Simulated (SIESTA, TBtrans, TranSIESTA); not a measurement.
# Transport through 11 atomic layers of InAs(001), As-terminated, between Mo(100) leads (relaxed at zero bias, lead layers held), part 2 of 4

Aim: how much does the transmission of 11 atomic layers of InAs(001), As-terminated, between Mo(100) leads (relaxed at zero bias, lead layers held) hang on the level of theory, and what does each level cost? The current runs along the third cell vector; the first and last atoms are layers of the leads.

SIESTA 5.4.2, TranSIESTA 5.4.2 and TBtrans 5.4.2; PBE, numerical atomic orbitals (DZP), PseudoDojo norm-conserving files converted to PSML; other levels are named step by step (the session's first sound run).

So far. Step 2 (Relaxation with the leads held): The path lists 9 of the run's 10 geometries; the energy of the last one is missing from the table. From the first geometry to the last the energy changes by -0.892 eV. Step 3 (Bulk run of the lead): SIESTA lists orbital radii in bohr. The longest on the lead's atoms, 7.78 bohr, is 4.12 Å, so two such orbitals overlap up to 8.23 Å; the nearest atoms of layers two apart are 8.21 Å apart.

## Step 4: The junction at zero bias

This step: PBE, numerical atomic orbitals (DZP), PseudoDojo norm-conserving files converted to PSML; open system by non-equilibrium Green functions (TranSIESTA 5.4.2).

System of this step: 11 atomic layers of InAs(001), As-terminated, between Mo(100) leads as built, then relaxed. The cell holds 37 atoms: 26 Mo, 6 As and 5 In. Cell: a = 4.469 Å, b = 4.469 Å, c = 37.550 Å, α = 90.0°, β = 90.0°, γ = 90.0°. Regions: left electrode layer, 8 atoms (8 Mo); scattering region, 21 atoms (10 Mo, 6 As and 5 In); right electrode layer, 8 atoms (8 Mo). The structure's axis is c.

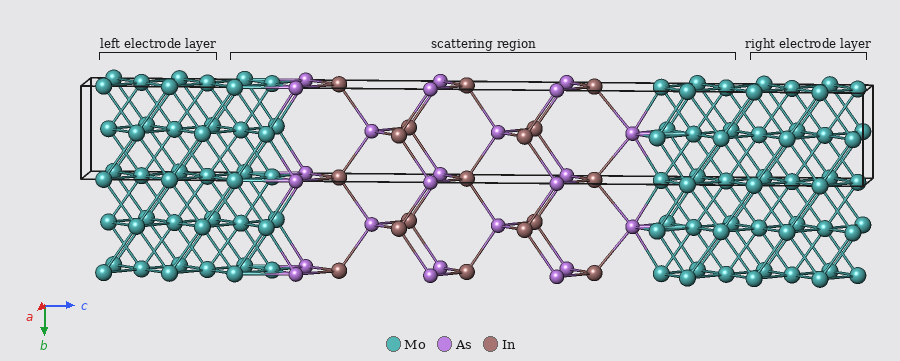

The cell of this step (molybdenum teal, arsenic purple, indium brown). 1×2×1 cells are drawn. Some periodic images of atoms are drawn too.

Now the junction itself. A periodic cycle gives a start, then the density is found from Green functions with open boundaries, summed on a complex contour that starts below the deepest valence shell.

DEV.fdf

```
SystemLabel DEV
NumberOfAtoms 37
NumberOfSpecies 3
%block ChemicalSpeciesLabel
  1 42 Mo
  2 33 As
  3 49 In
%endblock ChemicalSpeciesLabel
LatticeConstant 1.0 Ang
%block LatticeVectors
  4.468915 0.000000 0.000000
  0.000000 4.468915 0.000000
  0.000000 0.000000 37.550315
%endblock LatticeVectors
AtomicCoordinatesFormat Ang
%block AtomicCoordinatesAndAtomicSpecies
  0.000000 0.000000 0.790000 1
  2.234457 2.234457 0.790000 1
  2.234457 0.000000 2.370000 1
  0.000000 2.234457 2.370000 1
  0.000000 0.000000 3.950000 1
  2.234457 2.234457 3.950000 1
  2.234457 0.000000 5.530000 1
  0.000000 2.234457 5.530000 1
  -0.000001 -0.000000 7.080755 1
  2.234457 2.234457 7.145986 1
  2.234457 -0.000001 8.637155 1
  -0.000001 2.234457 8.597558 1
  -0.000000 -0.000001 10.015338 2
  2.234457 -0.000000 11.852487 3
  2.234457 2.234457 13.420650 2
  -0.000000 2.234457 14.966003 3
  -0.000000 -0.000000 16.478594 2
  2.234457 0.000000 17.985143 3
  2.234457 2.234458 19.491730 2
  -0.000000 2.234457 21.003476 3
  -0.000000 -0.000000 22.547415 2
  2.234457 -0.000000 24.112348 3
  2.234456 2.234457 25.946148 2
  2.234457 -0.000001 27.325353 1
  -0.000001 2.234457 27.365478 1
  -0.000001 -0.000001 28.818436 1
  2.234457 2.234457 28.880739 1
  2.234457 -0.000001 30.443827 1
  -0.000001 2.234457 30.437390 1
  0.000000 0.000000 32.020315 1
  2.234457 2.234457 32.020315 1
  2.234457 0.000000 33.600315 1
  0.000000 2.234457 33.600315 1
  0.000000 0.000000 35.180315 1
  2.234457 2.234457 35.180315 1
  2.234457 0.000000 36.760315 1
  0.000000 2.234457 36.760315 1
%endblock AtomicCoordinatesAndAtomicSpecies
XC.Functional GGA
XC.Authors PBE
PAO.BasisSize DZP
PAO.EnergyShift 0.01 Ry
PAO.SplitNorm 0.15
Mesh.Cutoff 300 Ry
ElectronicTemperature 300 K
Spin non-polarized
MaxSCFIterations 200
SCF.MustConverge true
SCF.DM.Tolerance 0.002
SCF.H.Tolerance 0.03 eV
TS.SCF.DM.Tolerance 0.0001
TS.SCF.H.Tolerance 2.205e-04 Ry
SCF.Mixer.Method Pulay
SCF.Mixer.Weight 0.05
SCF.Mixer.History 10
WriteMullikenPop 1
%block kgrid.MonkhorstPack
  6 0 0 0.0
  0 6 0 0.0
  0 0 2 0.0
%endblock kgrid.MonkhorstPack
%block TS.Elecs
  Left
  Right
%endblock TS.Elecs
%block TS.Elec.Left
  HS ELEC.TSHS
  DM-init bulk
  chemical-potential Left
  semi-inf-direction -A3
  electrode-position 1
  bulk true
  Eta 0.0001 eV
  Out-of-core true
  tbt.Out-of-core false
%endblock TS.Elec.Left
%block TS.Elec.Right
  HS ELEC.TSHS
  DM-init bulk
  chemical-potential Right
  semi-inf-direction +A3
  electrode-position end -1
  bulk true
  Eta 0.0001 eV
  Out-of-core true
  tbt.Out-of-core false
%endblock TS.Elec.Right
%block TS.ChemPots
  Left
  Right
%endblock TS.ChemPots
%block TS.ChemPot.Left
  mu V/2
  contour.eq
    begin
      C-Left
      T-Left
    end
%endblock TS.ChemPot.Left
%block TS.Contour.C-Left
  part circle
  from -80.0 eV + V/2 to -10 kT + V/2
  points 40
  method g-legendre
%endblock TS.Contour.C-Left
%block TS.Contour.T-Left
  part tail
  from prev to inf
  points 10
  method g-fermi
%endblock TS.Contour.T-Left
%block TS.ChemPot.Right
  mu -V/2
  contour.eq
    begin
      C-Right
      T-Right
    end
%endblock TS.ChemPot.Right
%block TS.Contour.C-Right
  part circle
  from -80.0 eV - V/2 to -10 kT - V/2
  points 40
  method g-legendre
%endblock TS.Contour.C-Right
%block TS.Contour.T-Right
  part tail
  from prev to inf
  points 10
  method g-fermi
%endblock TS.Contour.T-Right
TS.Elecs.Neglect.Principal true
TS.Contours.Eq.Pole 2.5 eV
%block TS.Contours.nEq
  neq
%endblock TS.Contours.nEq
%block TS.Contour.nEq.neq
  part line
  from -|V|/2 - 5 kT to |V|/2 + 5 kT
  delta 0.02 eV
  method mid-rule
%endblock TS.Contour.nEq.neq
Diag.ParallelOverK true
SaveElectrostaticPotential true
DM.UseSaveDM true
SolutionMethod transiesta
TS.Voltage 0 eV
TS.SCF.dQ.Converge false
TS.Contours.nEq.Eta 0.005 eV
```

Command:

```bash
$ OMP_NUM_THREADS=1 mpirun -n 4 siesta DEV.fdf > dzp.scf0.out
```

The log of the run:

```text
[set-up: chosen lines alone; mixer, timer, moment and ruler lines and repeats of a warning are left out throughout]
                           *  WELCOME TO SIESTA  *
reinit: Reading from file DEV.fdf
reinit: System Label: DEV
Semicore shell(s) with  8 electrons included in the valence for Mo
Semicore shell(s) with 10 electrons included in the valence for As
Semicore shell(s) with 10 electrons included in the valence for In
# WARNING: This information might be incomplete!
siesta: System type = bulk
initatomlists: Number of atoms, orbitals, and projectors:     37   692   666
redata: Spin configuration                          = none
redata: Mesh Cutoff                                 =   300.0000 Ry
redata: Max. number of SCF Iter                     =      200
Total number of electrons:   519.000000
siesta: k-grid: Number of k-points = 46
Electrode: Left has very few k-points in the semi-infinite direction, at least 20 is recommended.
ts: Voltage                                         =    0.0000 Volts
ts: Electronic temperature                          =  300.000000 K
ts: Solution method                                 =    BTD
ts:           >> Electrodes <<
ts: >> Left
ts:   Semi-infinite direction for electrode         = negative wrt. E3
ts:   Chemical shift                                =    0.000000 eV
ts:   Electronic temperature                        =  300.000000 K
ts:   Bulk H, S in electrode region                 =    T
ts: >> Right
ts:   Semi-infinite direction for electrode         = positive wrt. E3
ts:   Chemical shift                                =    0.000000 eV
ts:   Electronic temperature                        =  300.000000 K
ts:   Bulk H, S in electrode region                 =    T
ts:            >> Residual contour <<
ts:    Number of poles                              =   16
ts:          >> Equilibrium contour <<
 Left principal cell is extending out with 128 elements:
    Atom 7 connects with atom 1
    Orbital 122 connects with orbital 8
    Hamiltonian value: |H(122,7608)|@R=2 =  0.431E-06 eV
    Overlap          :  S(122,7608)|@R=2 = -0.528E-11
 Right principal cell is extending out with 128 elements:
    Atom 1 connects with atom 7
    Orbital 8 connects with orbital 122
    Hamiltonian value: |H(8,11522)|@R=-2 =  0.431E-06 eV
    Overlap          :  S(8,11522)|@R=-2 = -0.528E-11
Attempting to read DM, EDM from TSDE file... Failed...
Attempting to read DM from file... Failed...
transiesta: Initialization run using siesta
InitMesh: MESH = 48 x 48 x 400 = 921600
InitMesh: Mesh cutoff (required, used) =   300.000   313.614 Ry
[...]
iscf     Eharris(eV)        E_KS(eV)     FreeEng(eV)     dDmax    Ef(eV) dHmax(eV)
   scf:    1   -75496.535635   -75895.585474   -75895.629520  1.185354 -2.201010112.401142
   scf:    2   -63064.093178   -72086.062435   -72086.138497  0.730329 -0.473537723.506765
   scf:    3   -75932.344362   -76013.409229   -76013.455820  0.798257 -2.337062 12.967843
   scf:    4   -76020.873079   -76019.015970   -76019.061395  0.082513 -2.279833 11.472883
   scf:    5   -76021.233558   -76020.939522   -76020.983861  0.022245 -2.286802  6.413838
   scf:    6   -76024.489235   -76025.065330   -76025.094923  0.069181 -2.339749 22.460641
   scf:    7   -76048.114761   -76037.498557   -76037.523034  0.193091 -2.741951 20.452493
   scf:    8   -76051.187213   -76045.533505   -76045.574013  0.171138 -3.236672  7.941121
   scf:    9   -76047.065695   -76046.395778   -76046.438983  0.036333 -3.370770  6.103233
   scf:   10   -76047.085865   -76046.859824   -76046.903092  0.032254 -3.474425  4.781482
   scf:   11   -76046.376897   -76046.851664   -76046.895296  0.013855 -3.531066  3.815088
   scf:   12   -76047.022030   -76047.047545   -76047.091500  0.012564 -3.531298  0.784626
   scf:   13   -76046.972317   -76047.037117   -76047.082950  0.007251 -3.558890  1.789245
   scf:   14   -76047.075567   -76047.063796   -76047.109062  0.002040 -3.558431  0.905255
   scf:   15   -76047.071206   -76047.069228   -76047.113929  0.001283 -3.564485  0.267515
   scf:   16   -76047.069338   -76047.069432   -76047.114298  0.000893 -3.568372  0.365162
   scf:   17   -76047.073541   -76047.072211   -76047.116704  0.002890 -3.581482  0.103704
   scf:   18   -76047.073917   -76047.073265   -76047.117526  0.002067 -3.574993  0.088277
   scf:   19   -76047.073101   -76047.073198   -76047.117500  0.000500 -3.578351  0.071752
   scf:   20   -76047.073559   -76047.073391   -76047.117642  0.000483 -3.580171  0.040783
   scf:   21   -76047.073360   -76047.073382   -76047.117653  0.000436 -3.583224  0.025460
SCF Convergence by DM+H criterion
max |DM_out - DM_in|         :     0.0004358514
max |H_out - H_in|      (eV) :     0.0254602340
SCF cycle converged after 21 iterations
[...]
*  WELCOME TO TRANSIESTA  *
[...]
transiesta: Initializing bulk DM in electrodes.
[...]
transiesta: Charge distribution, target =    519.00000
Total charge                  [Q]  :    518.95825
Device                        [D]  :    291.77287
Left                          [E1] :   108.72120
Left                 / device [C1] :     3.16871
Right                         [E2] :   108.72120
Right                / device [C2] :     3.29547
Other                         [O]  :      3.27880
Excess charge                [dQ]  : -4.17450E-02
ts-q:         D        E1        C1        E2        C2         dQ
ts-q:  1876.184   108.721 -1377.824   108.721 -1782.598 -0.158E+04
[...]
iscf     Eharris(eV)        E_KS(eV)     FreeEng(eV)     dDmax    Ef(eV) dHmax(eV)
ts-scf:    1 18095771.525227  9798004.991192  9798004.991192********** -3.583224**********
[... further lines left out ...]
ts-q:     0.114   108.721    -0.258   108.721    -0.157 -0.299E+03
ts-scf:   18    13950.299904    13950.230073    13950.230073  0.003292 -3.583224 65.017284
ts-q:     0.118   108.721    -0.270   108.721    -0.155 -0.299E+03
ts-scf:   19    13943.675562    13941.940231    13941.940231  0.071825 -3.583224146.205681
ts-q:     0.115   108.721    -0.258   108.721    -0.158 -0.299E+03
ts-scf:   20    13947.212290    13950.405836    13950.405836  0.064324 -3.583224 88.404092
mix: Pulay -- inversion failed, > SVD [rank/size] 7 / 9
ts-q:     0.112   108.721    -0.240   108.721    -0.164 -0.299E+03
ts-scf:   21    13958.382332    13962.565105    13962.565105  0.105134 -3.583224 13.588020
ts-q:     0.112   108.721    -0.242   108.721    -0.163 -0.299E+03
ts-scf:   22    13961.587805    13961.345395    13961.345395  0.011789 -3.583224  1.138260
ts-q:     0.112   108.721    -0.242   108.721    -0.163 -0.299E+03
ts-scf:   23    13961.326634    13961.436075    13961.436075  0.000789 -3.583224  1.842292
ts-q:     0.112   108.721    -0.242   108.721    -0.163 -0.299E+03
ts-scf:   24    13961.446758    13961.408899    13961.408899  0.001899 -3.583224  0.235343
ts-q:     0.112   108.721    -0.242   108.721    -0.163 -0.299E+03
ts-scf:   25    13961.406405    13961.406229    13961.406229  0.000028 -3.583224  0.214159
ts-q:     0.112   108.721    -0.242   108.721    -0.163 -0.299E+03
ts-scf:   26    13961.417494    13961.435826    13961.435826  0.000269 -3.583224  0.462623
ts-q:     0.112   108.721    -0.242   108.721    -0.163 -0.299E+03
ts-scf:   27    13961.423199    13961.411712    13961.411712  0.000332 -3.583224  0.009738
ts-q:     0.112   108.721    -0.242   108.721    -0.163 -0.299E+03
ts-scf:   28    13961.411732    13961.411793    13961.411793  0.000000 -3.583224  0.009162
ts-q:     0.112   108.721    -0.242   108.721    -0.163 -0.299E+03
ts-scf:   29    13961.411959    13961.412993    13961.412993  0.000009 -3.583224  0.000706
SCF Convergence by DM+H criterion
max |DM_out - DM_in|         :     0.0000087925
max |H_out - H_in|      (eV) :     0.0007058284
     Q(TS) - Q(dev)          :  -298.5711731887
SCF cycle converged after 29 iterations
[...]
siesta: E_KS(eV) =            27278.8034
[...]
Max 5240.521720    constrained
[...]
Max 5240.521720    constrained
[...]
transiesta: Charge distribution, target =    519.00000
Total charge                  [Q]  :    220.42883
Device                        [D]  :      0.11224
Left                          [E1] :   108.72120
Left                 / device [C1] :    -0.24174
Right                         [E2] :   108.72120
Right                / device [C2] :    -0.16289
Other                         [O]  :      3.27880
Excess charge                [dQ]  : -2.98571E+02
[...]
siesta: Final energy (eV):
siesta:  Band Struct. = -109607.994633
siesta:       Kinetic =    9605.295629
siesta:       Hartree = -634868.072628
siesta:         Edftu =       0.000000
siesta:       Eso     =       0.000000
siesta:    Ext. field =       0.000000
siesta:         Exch. =   -7398.417516
siesta:         Corr. =    -493.559690
siesta:     Bulk bias =       0.000000
siesta:   Exch.-corr. =   -7891.977206
siesta:  Ion-electron =  611531.680295
siesta:       Ion-ion =   48901.877310
siesta:       Ekinion =       0.000000
siesta: D3 dispersion =       0.000000
siesta:         Total =   27278.803400
ts:         E-dN  =       0.000000
ts:     Band Stru =     188.688868
ts:       Kinetic =       1.850907
ts:      Ion-elec =  607817.734610
ts:         Total =   13961.412993
siesta:         Fermi =      -3.583224
[...]
WARNING: BASIS_ENTHALPY and BASIS_HARRIS_ENTHALPY files are deprecated. They will be removed in future releases.
[...]
Job completed
Job completed
```

Elapsed: 16 min, on 4 MPI ranks of Arm Neoverse V1, shared host; peak memory 1.8 GiB.

The run finished; it serves as a test, and its numbers are not taken as the result.

The cycle met its tolerances with 299 electrons missing, so this case is not a sound solution and its transmission is not used. The charge balance is the check that shows it.

## Step 5: Self-consistent junction, 0 V, case periodic cell

This step: PBE, numerical atomic orbitals (DZP), PseudoDojo norm-conserving files converted to PSML; periodic run of the junction (SIESTA 5.4.2).

Changed here: periodic cell. A periodic run needs no contour and no self-energies in its cycle; at zero bias it agrees with the open one where the leads screen well.

Changes to DEV.fdf since step 4:

```diff
@@ -64,6 +64,4 @@
 SCF.MustConverge true
-SCF.DM.Tolerance 0.002
-SCF.H.Tolerance 0.03 eV
-TS.SCF.DM.Tolerance 0.0001
-TS.SCF.H.Tolerance 2.205e-04 Ry
+SCF.DM.Tolerance 0.0001
+SCF.H.Tolerance 0.001 eV
 SCF.Mixer.Method Pulay
@@ -161,5 +159,3 @@
 DM.UseSaveDM true
-SolutionMethod transiesta
-TS.Voltage 0 eV
-TS.SCF.dQ.Converge false
-TS.Contours.nEq.Eta 0.005 eV
+SolutionMethod diagon
+TS.HS.Save true
```

Command:

```bash
$ OMP_NUM_THREADS=1 mpirun -n 4 siesta DEV.fdf > periodic.scf0.out
```

The log of the run:

```text
[...]
initatomlists: Number of atoms, orbitals, and projectors:     37   692   666
siesta: k-grid: Number of k-points = 46
Attempting to read DM from file... Failed...
InitMesh: MESH = 48 x 48 x 400 = 921600
[...]
iscf     Eharris(eV)        E_KS(eV)     FreeEng(eV)     dDmax    Ef(eV) dHmax(eV)
[...]
scf:   27   -76047.073668   -76047.073668   -76047.117828  0.000064 -3.497806  0.002052
   scf:   28   -76047.073657   -76047.073662   -76047.117829  0.000072 -3.497881  0.001546
   scf:   29   -76047.073662   -76047.073662   -76047.117829  0.000005 -3.497887  0.001355
   scf:   30   -76047.073666   -76047.073664   -76047.117829  0.000027 -3.497910  0.000282
[...]
SCF Convergence by DM+H criterion
max |DM_out - DM_in|         :     0.0000268540
max |H_out - H_in|      (eV) :     0.0002816776
SCF cycle converged after 30 iterations
siesta:         Total =  -76047.073664
siesta:         Fermi =      -3.497910
Job completed
```

Run time: 8.5 min. Hardware: 4 MPI ranks; peak memory 1.8 GiB.

Counted from each run's Fermi level, the end layer's on-site energies lie 0.0065 eV from those of the bulk electrode, a small step on average.

(Continued in part 3 of 4.)

[Logs are printed without paths, hosts, clocks, repeated set-up lines and the standing remarks that a program may print on its own settings, such as how far it seeks lower states.]

[Hosts, paths, dates, database ids (printed as entryN), source tags and the programs' standing remarks are cut or masked in the printed files.]

[The hand estimate by Mott's formula is printed only where it lies within 25 % of the full integral.]
